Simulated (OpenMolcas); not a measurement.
**Single-point calculation, with input and output: CAlClFNO (part 1 of 2)**

CAlClFNO, SMILES O=C=[N][Al]([F])[Cl], computed with CASPT2/ANO-S-VDZ (OpenMolcas 26.06).

The geometry comes from this level: PBE0-D4/def2-TZVP.

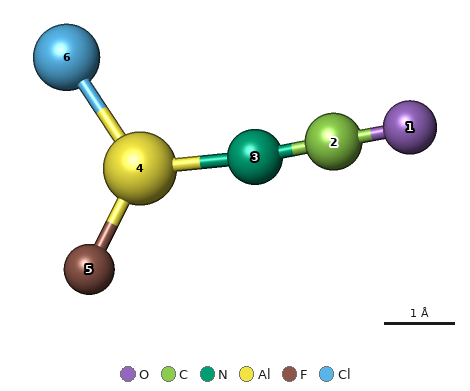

**Figure 1.** The input geometry (ball-and-stick view, seen at a tilt; atoms are numbered from 1 in the order of the input). Sticks mark near contacts.

Input file:
```
&GATEWAY
 Coord
 6
 angstrom
 O       -1.726000      -0.301300       2.353900
 C       -1.034500      -0.244700       1.421600
 N       -0.321400      -0.196300       0.461800
 Al       0.694800       0.033100      -0.933400
 F        1.379200      -1.268200      -1.642400
 Cl       1.050000       1.913400      -1.707800
 Basis
 ANO-S-VDZ
 Group
 NoSym

&SEWARD

&RASSCF
 FileOrb
 $CurrDir/step2.RasOrb
 Spin
 1
 Nactel
 8 0 0
 Inactive
 26
 Ras2
 6
 Thrs
 1e-06 0.01 0.001
 OrbListing
 Few
 OrbAppear
 Compact

&CASPT2
 Shift
 0.3
```

Run as:
```bash
export MOLCAS_MEM=1860
pymolcas step6.inp > step6.log
```

What the program printed:
```
--- Start Module: gateway ---

                                              &GATEWAY

                       available to each process: 1.9 GB of memory, 1 thread

++    Symmetry information:
      ---------------------

                    Character Table for C1

                             E
                    a        1  x, y, xy, Rz, z, xz, Ry, yz, Rx, I
--

++    Basis set information:
      ----------------------

      Basis set label: O.ANO-S...3S2P.

      Electronic valence basis set:
      ------------------
      Associated Effective Charge   8.000000 au
      Associated Actual Charge      8.000000 au
      Nuclear Model: Point charge

      Shell  nPrim  nBasis  Cartesian Spherical Contaminant
         s      10       3        X
         p       6       2        X

      Basis set label: C.ANO-S...3S2P.

      Electronic valence basis set:
      ------------------
      Associated Effective Charge   6.000000 au
      Associated Actual Charge      6.000000 au
      Nuclear Model: Point charge

      Shell  nPrim  nBasis  Cartesian Spherical Contaminant
         s      10       3        X
         p       6       2        X

      Basis set label: N.ANO-S...3S2P.

      Electronic valence basis set:
      ------------------
      Associated Effective Charge   7.000000 au
      Associated Actual Charge      7.000000 au
      Nuclear Model: Point charge

      Shell  nPrim  nBasis  Cartesian Spherical Contaminant
         s      10       3        X
         p       6       2        X

      Basis set label: AL.ANO-S...4S3P.

      Electronic valence basis set:
      ------------------
      Associated Effective Charge  13.000000 au
      Associated Actual Charge     13.000000 au
      Nuclear Model: Point charge

      Shell  nPrim  nBasis  Cartesian Spherical Contaminant
         s      13       4        X
         p      10       3        X

      Basis set label: F.ANO-S...3S2P.

      Electronic valence basis set:
      ------------------
      Associated Effective Charge   9.000000 au
      Associated Actual Charge      9.000000 au
      Nuclear Model: Point charge

      Shell  nPrim  nBasis  Cartesian Spherical Contaminant
         s      10       3        X
         p       6       2        X

      Basis set label: CL.ANO-S...4S3P.

      Electronic valence basis set:
      ------------------
      Associated Effective Charge  17.000000 au
      Associated Actual Charge     17.000000 au
      Nuclear Model: Point charge

      Shell  nPrim  nBasis  Cartesian Spherical Contaminant
         s      13       4        X
         p      10       3        X
--

++    Molecular structure info:
      -------------------------

                    ************************************************
                    **** Cartesian Coordinates / bohr, angstrom ****
                    ************************************************

     Center  Label                x              y              z                     x              y              z
        1      O1              -3.261667      -0.569374       4.448226             -1.726000      -0.301300       2.353900
        2      C2              -1.954922      -0.462416       2.686435             -1.034500      -0.244700       1.421600
        3      N3              -0.607358      -0.370953       0.872676             -0.321400      -0.196300       0.461800
        4      AL4              1.312982       0.062550      -1.763870              0.694800       0.033100      -0.933400
        5      F5               2.606310      -2.396551      -3.103686              1.379200      -1.268200      -1.642400
        6      CL6              1.984212       3.615802      -3.227274              1.050000       1.913400      -1.707800

                    ***************************************
                    *    InterNuclear Distances / bohr    *
                    ***************************************

               1 O1            2 C2            3 N3            4 AL4           5 F5            6 CL6
    1 O1       0.000000
    2 C2       2.196118        0.000000
    3 N3       4.457498        2.261419        0.000000
    4 AL4      7.740600        5.546170        3.290441        0.000000
    5 F5       9.736689        7.620447        5.499287        3.084636        0.000000
    6 CL6     10.195502        8.192716        6.278538        3.900987        6.045715        0.000000

                    *******************************************
                    *    InterNuclear Distances / angstrom    *
                    *******************************************

               1 O1            2 C2            3 N3            4 AL4           5 F5            6 CL6
    1 O1       0.000000
    2 C2       1.162136        0.000000
    3 N3       2.358807        1.196691        0.000000
    4 AL4      4.096149        2.934907        1.741227        0.000000
    5 F5       5.152434        4.032567        2.910098        1.632319        0.000000
    6 CL6      5.395227        4.335399        3.322459        2.064314        3.199254        0.000000

                    **************************************
                    *    Valence Bond Angles / degree    *
                    **************************************
                          Atom centers                 Phi
                      1 O1       2 C2       3 N3       179.52
--

            Nuclear Potential Energy            298.71665650 au

--- Stop Module: gateway /rc=_RC_ALL_IS_WELL_ ---

--- Start Module: seward ---

                                              &SEWARD

                       available to each process: 1.9 GB of memory, 1 thread

               SEWARD will generate:
                  Multipole Moment integrals up to order  2
                  Kinetic Energy integrals
                  Nuclear Attraction integrals (point charge)
                  One-Electron Hamiltonian integrals
                  Velocity integrals
                  Orbital angular momentum around (  0.5709   0.5104  -0.8443 )
                  Velocity quadrupole around (  0.5709   0.5104  -0.8443 )
                  Two-Electron Repulsion integrals

                   Integrals are discarded if absolute value <: 1.00E-14
                   Integral cutoff threshold is set to       <: 1.00E-16

            Nuclear Potential Energy            298.71665650 au

      Basis set specifications :
      Symmetry species         a
      Basis functions           62

--- Stop Module: seward /rc=_RC_ALL_IS_WELL_ ---
--- Module seward spent 1 second ---

--- Start Module: rasscf ---

                                              &RASSCF

                       available to each process: 1.9 GB of memory, 1 thread

      Header of the ONEINT file:
      --------------------------

      OrdInt status: non-squared

      Cartesian coordinates in angstrom:
      -----------------------------------------------------
      No.  Label        X            Y            Z
      -----------------------------------------------------
       1   O1        -1.72600000  -0.30130000   2.35390000
       2   C2        -1.03450000  -0.24470000   1.42160000
       3   N3        -0.32140000  -0.19630000   0.46180000
       4   AL4        0.69480000   0.03310000  -0.93340000
       5   F5         1.37920000  -1.26820000  -1.64240000
       6   CL6        1.05000000   1.91340000  -1.70780000
      -----------------------------------------------------
      Nuclear repulsion energy =  298.71665650

++    Wave function specifications:
      -----------------------------

      Number of closed shell electrons          52
      Number of electrons in active shells       8
      Max number of holes in RAS1 space          0
      Max nr of electrons in RAS3 space          0
      Number of inactive orbitals               26
      Number of active orbitals                  6
      Number of secondary orbitals              30
      Spin quantum number                      0.0
      State symmetry                             1
--

++    Orbital specifications:
      -----------------------

      Symmetry species                           1
                                                 a
      Frozen orbitals                            0
      Inactive orbitals                         26
      Active orbitals                            6
      RAS1 orbitals                              0
      RAS2 orbitals                              6
      RAS3 orbitals                              0
      Secondary orbitals                        30
      Deleted orbitals                           0
      Number of basis functions                 62
--

++    CI expansion specifications:
      ----------------------------

      Number of CSFs                           105
      Number of spin combinations              120
      Number of determinants                   225
      Number of root(s) required                 1
      Root chosen for geometry opt.              1
      CI root used                               1

      highest root included in the CI            1
      max. size of the explicit Hamiltonian    105
--

++    Optimization specifications:
      ----------------------------

      RASSCF algorithm: Conventional
      Maximum number of macro iterations       200
      Maximum number of SX iterations          100
      Threshold for RASSCF energy            1.000E-06
      Threshold for max MO rotation          1.000E-02
      Threshold for max BLB element          1.000E-03
      Level shift parameter                  5.000E-01
      Make Quasi-Newton update
--

      The MO-coefficients are taken from the file:
      step2.RasOrb
      Title: RASSCF average (pseudo-natural) orbitals

      Total molecular charge    0.00

      ************************************************************************************************************************
      *                                            Wave function control section                                             *
      ************************************************************************************************************************

                                         RASSCF iterations: Energy and convergence statistics
                                         ----------------------------------------------------

          iter iter root      energy       change     param      element    value   shift minimum  type update hh:mm:ss
 Nr of preliminary CI iterations:   1
        1   1    8    1  -968.16503571    0.00E+00   4.86E-04   26  37 1 -2.42E-05   0.00   0.00    SX    NO    0:00:00
        2   1    8    1  -968.16503571   -3.53E-09   5.22E-04   16  59 1 -1.20E-05   0.00   0.00    SX    NO    0:00:00
        3   1    8    1  -968.16503571   -6.66E-10  -5.73E-04   26  37 1 -1.85E-05   0.00   0.00    SX    NO    0:00:00
        4   1    8    1  -968.16503571   -2.09E-09   6.31E-04   16  59 1 -1.26E-05   0.00   0.00    SX    NO    0:00:00
      Convergence after  4 iterations
        5   1    8    1  -968.16503572   -1.25E-09   6.31E-04   26  37 1 -1.58E-05   0.00   0.00    SX    NO    0:00:00

      ************************************************************************************************************************
                                                      Wave function printout:
                       occupation of active orbitals, and spin coupling of open shells (u,d: Spin up or down)
      ************************************************************************************************************************

      Note: transformation to natural orbitals
      has been made, which may change the order of the CSFs.

      printout of CI-coefficients larger than  0.05 for root  1
      energy=    -968.165036
      conf/sym  111111     Coeff  Weight
             1  222200  -0.98490 0.97003
            52  202202   0.07197 0.00518
            56  ud22ud  -0.07803 0.00609
            64  022202   0.11957 0.01430

      Natural orbitals and occupation numbers for root  1
      sym 1:   1.960046   1.979720   1.999988   1.999998   0.013079   0.047170

      ************************************************************************************************************************
      *                                                    Final results                                                     *
      ************************************************************************************************************************

++    Final optimization conditions:
      ------------------------------

      Average CI energy                            -968.16503572
      RASSCF energy for state  1                   -968.16503572
      Super-CI energy                                -0.00000000
      RASSCF energy change                           -0.00000000
      Max change in MO coefficients              -5.468E-04
      Max non-diagonal density matrix element     6.308E-04
      Maximum BLB matrix element                 -1.583E-05
      (orbital pair  26,  37 in symmetry   1)
      Norm of electronic gradient            3.214E-05
--

      Final state energy(ies):
      ------------------------

::    RASSCF root number  1 Total energy:   -968.16503572

++    Molecular orbitals:
      -------------------

      Pseudonatural active orbitals and approximate occupation numbers

      MOLECULAR ORBITALS FOR SYMMETRY SPECIES 1: a
```

The OpenMolcas run behind this (6 atoms in its input) took 3.6 s of wall time on one thread of Intel Xeon 6975P-C (Granite Rapids). The host was shared with other jobs.
